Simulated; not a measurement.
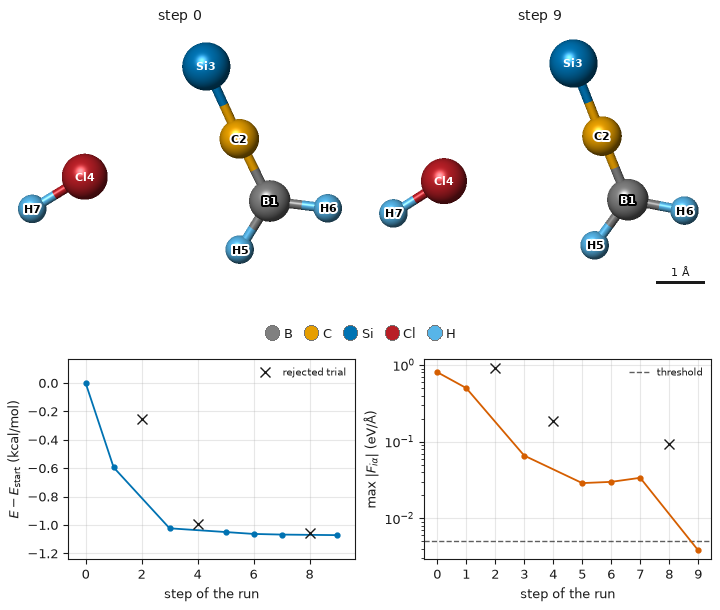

First and last geometry of a relaxation of CH3BClSi (charge −1), with the history of the run. Style: ball-and-stick. Shown at a tilt.



These are results of RKS PBE0-D4/def2-TZVPD, not measurements.

Input
```yaml
crystal:
  periodic: [false, false, false]
  atoms:
    - {symbol: B, position_ang: [-0.434631, 1.437232, -0.014693]}
    - {symbol: C, position_ang: [0.344697, 0.309455, 0.532143]}
    - {symbol: Si, position_ang: [1.256227, -0.957146, 1.193176]}
    - {symbol: Cl, position_ang: [-0.659117, -2.218909, -1.487344]}
    - {symbol: H, position_ang: [-1.211355, 1.314550, -0.966112]}
    - {symbol: H, position_ang: [-0.357401, 2.579837, 0.448565]}
    - {symbol: H, position_ang: [-1.270005, -2.903629, -2.435190]}
basis:
  gaussian: {orbitals: def2-TZVPD}
total_charge: -1
hamiltonian: {xc: pbe0, dispersion: d4}
relax: {f_tol: 0.005, max_steps: 200}
```

Command:
```bash
dft run in.yaml --threads 2 --pin off --events-out ev --progress --plain --max-ram 4352MiB
```

### Did the run converge, and what did it change?

It converged. The energy falls by 1.07 kcal/mol in 6 accepted moves (9 points after the start). The largest force component goes from 0.81 to 0.0038 eV/Å. The line search rejected the trial steps at points 2, 4, 8 of the run, counted from 0. The largest move after the best rigid fit is that of Si3, 0.17 Å. By element the largest moves are Si 0.17 Å, H 0.14 Å, Cl 0.10 Å, C 0.08 Å, B 0.05 Å. Near-neighbour distances that change, for instance: Cl4–H7 1.319 → 1.286 Å, C2–Si3 1.695 → 1.666 Å, B1–H6 1.235 → 1.218 Å, B1–H5 1.234 → 1.217 Å. Cost: 40 s on 2 threads of Arm Neoverse V2, with other jobs on the host.

Limits of the set-up: the start holds two separate molecules, 3.4 Å apart at their closest, whose relative position is a soft coordinate.
